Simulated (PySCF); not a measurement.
**NMR shielding calculation of BSi$_{3}$O$_{3}$F$_{10}$ (charge −1)**

- system: BSi$_{3}$O$_{3}$F$_{10}$, charge −1, SMILES F[B-](F)(F)O[Si](F)(F)O[Si](F)(F)O[Si](F)(F)F
- method: GIAO PBE0/pcSseg-1 NMR shielding, non-relativistic, gas phase (PySCF 2.14.0)

The geometry comes from this level: GFN2-xTB. Figures and captions count atoms from 1; the log counts them from 0 in places.

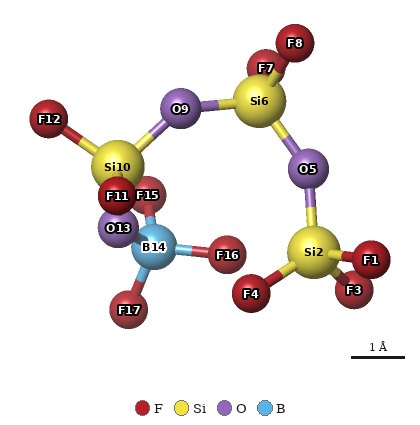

Figure 1. The structure as given in the input (ball-and-stick view, seen at a tilt; atoms are numbered from 1 in the order of the input). Bond lengths as drawn: B–F 1.37 to 1.42 Å, B–O 1.45 Å, F–Si 1.58 to 1.60 Å and O–Si 1.55 to 1.63 Å.

**The input**
```
{"job": {"kind": "nmr", "xc": "PBE0", "basis": "pcSseg-1"}, "charge": -1, "multiplicity": 1}
F      2.814004    -2.279191    -0.151719
Si     1.584697    -1.490951     0.506796
F      1.399687    -2.324433     1.834217
F      2.237814    -0.062504     0.633825
O      0.411985    -1.730506    -0.547058
Si    -0.745470    -1.104222    -1.447936
F     -2.152976    -1.630525    -0.946133
F     -0.591202    -1.778318    -2.883777
O     -0.711616     0.458316    -1.689110
Si    -0.304629     1.827154    -0.909050
F      1.122054     2.243090    -1.490390
F     -1.275359     2.908454    -1.571484
O     -0.310742     1.835191     0.644118
B     -0.772302     1.005545     1.744839
F     -2.121615     0.760825     1.642629
F     -0.107241    -0.247394     1.696528
F     -0.477089     1.609469     2.933705
```

The first line tells a small driver script what to run in PySCF; the rest is the geometry in Å.

Hardware: 1 CPU thread, shared host.

Launched with:
```bash
OMP_NUM_THREADS=1 python <driver script> task.json out
```

**The program's output**
```
coarse grid: 20080 points
cycle   1  E = -2116.1064693417  dE =  2.615e+00  |g| = 1.801e+00  |ddm| = 4.323e+00
cycle   2  E = -2115.7663136526  dE =  3.402e-01  |g| = 2.381e+00  |ddm| = 2.212e+00
cycle   3  E = -2116.6045154343  dE = -8.382e-01  |g| = 7.998e-02  |ddm| = 1.271e+00
cycle   4  E = -2116.6048830025  dE = -3.676e-04  |g| = 6.341e-02  |ddm| = 6.603e-02
cycle   5  E = -2116.6054830593  dE = -6.001e-04  |g| = 7.579e-03  |ddm| = 3.079e-02
cycle   6  E = -2116.6054898168  dE = -6.758e-06  |g| = 3.492e-03  |ddm| = 5.095e-03
cycle   7  E = -2116.6054916645  dE = -1.848e-06  |g| = 5.495e-04  |ddm| = 1.841e-03
final grid: 196656 points
cycle   8  E = -2116.7800798322  dE = -8.060e-05  |g| = 1.155e-02  |ddm| = 1.910e-02
cycle   9  E = -2116.7800560619  dE =  2.377e-05  |g| = 1.662e-02  |ddm| = 1.266e-02
cycle  10  E = -2116.7801000059  dE = -4.394e-05  |g| = 8.353e-04  |ddm| = 7.857e-03
cycle  11  E = -2116.7801000863  dE = -8.041e-08  |g| = 3.910e-04  |ddm| = 5.732e-04
cycle  12  E = -2116.7801001075  dE = -2.119e-08  |g| = 6.144e-05  |ddm| = 2.097e-04
cycle  13  E = -2116.7801001080  dE = -4.766e-10  |g| = 2.575e-05  |ddm| = 3.987e-05
```

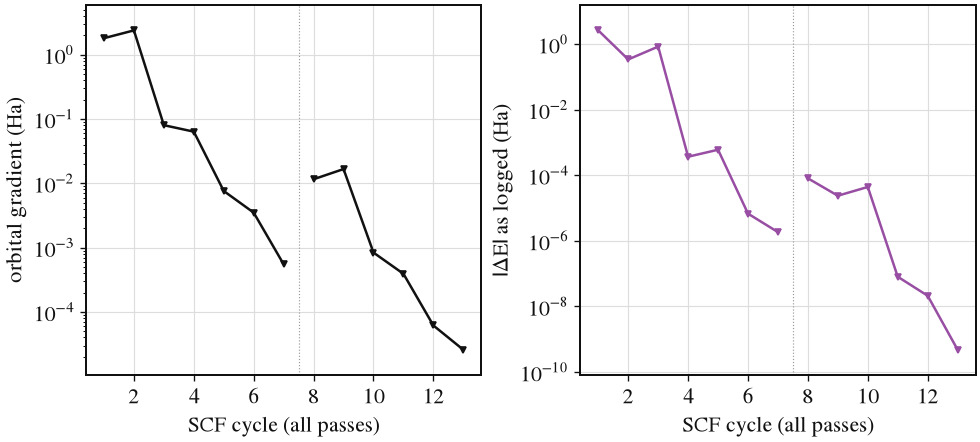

Figure 2. Convergence of the self-consistent field: orbital gradient and size of the energy change against the SCF cycle. The dotted line marks the change from a coarse to the final integration grid. The first 7 cycles use a coarse grid, the final grid takes over at cycle 8, and the field converges after 13 cycles in all.

```
converged SCF energy = -2116.7801001080

GIAO shielding tensors (ppm)
atom      isotropic    diamagn.    paramagn.     s11        s22        s33       span
  0 F      333.008     467.853    -134.845    293.366    298.924    406.734    113.368
  1 Si     465.277     878.258    -412.981    428.374    481.237    486.219     57.845
  2 F      333.800     467.329    -133.529    290.980    300.239    410.182    119.202
  3 F      330.384     471.908    -141.524    288.347    302.649    400.155    111.809
  4 O      260.262     399.936    -139.673    225.601    236.406    318.780     93.178
  5 Si     455.655     881.661    -426.006    441.084    450.282    475.599     34.514
  6 F      336.063     469.291    -133.228    295.525    299.426    413.238    117.713
  7 F      339.196     467.306    -128.111    297.863    301.823    417.902    120.039
  8 O      257.306     401.686    -144.379    227.786    235.104    309.029     81.243
  9 Si     453.464     881.965    -428.501    419.044    432.120    509.227     90.183
 10 F      337.257     470.857    -133.600    297.564    302.400    411.806    114.241
 11 F      338.286     467.739    -129.453    295.788    302.031    417.038    121.250
 12 O      247.476     400.097    -152.622    216.432    221.689    304.305     87.873
 13 B      104.760     189.779     -85.020     98.431    104.636    111.213     12.782
 14 F      335.315     473.615    -138.300    305.358    312.622    387.964     82.606
 15 F      317.902     482.846    -164.944    276.810    294.046    382.849    106.040
 16 F      339.945     469.240    -129.295    305.920    319.964    393.950     88.030
```

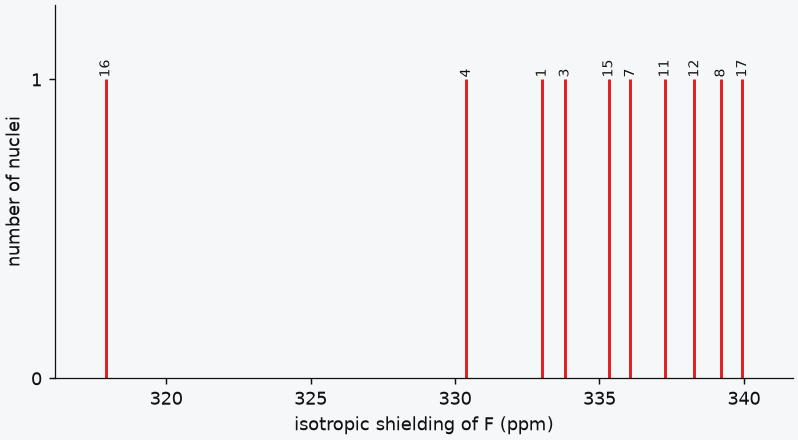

Figure 3. Isotropic shieldings of the fluorine nuclei in this fixed geometry, labelled by atom number; shielding grows to the right, so chemical shift grows to the left. The least shielded is F16 (317.9 ppm), the most shielded F17 (339.9 ppm).

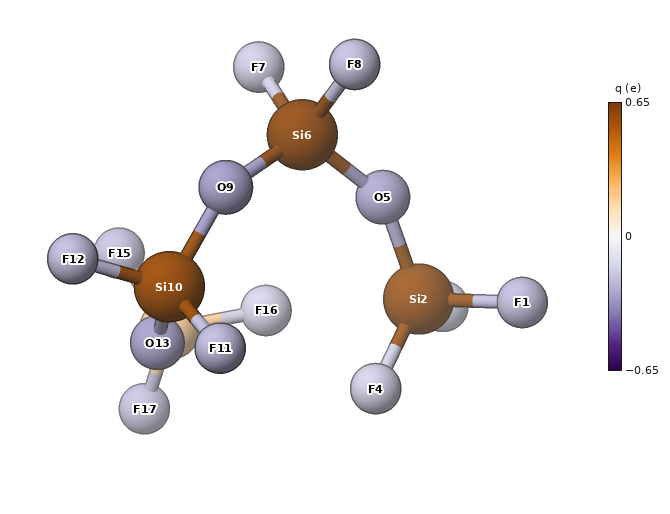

Figure 4. Hirshfeld charges, as the colour of each atom (ball-and-stick view, seen at a tilt; atoms are numbered from 1 in the order of the input). By element: F −0.25 to −0.17, Si +0.58 to +0.62, O −0.31 to −0.29 and B +0.21 e.

**Results in brief**

```tsv
quantity	value
outcome	converged
total energy	−2116.780100 hartree
HOMO	−6.04 eV
LUMO	3.46 eV
isotropic shielding, F	317.9 to 339.9 ppm
isotropic shielding, Si	453.5 to 465.3 ppm
isotropic shielding, O	247.5 to 260.3 ppm
isotropic shielding, B	104.8 ppm
wall time	4.3 min
peak memory	1.6 GiB
```

Hardware used: one thread of Intel Xeon at 2.5 GHz. The machine was shared with other jobs.
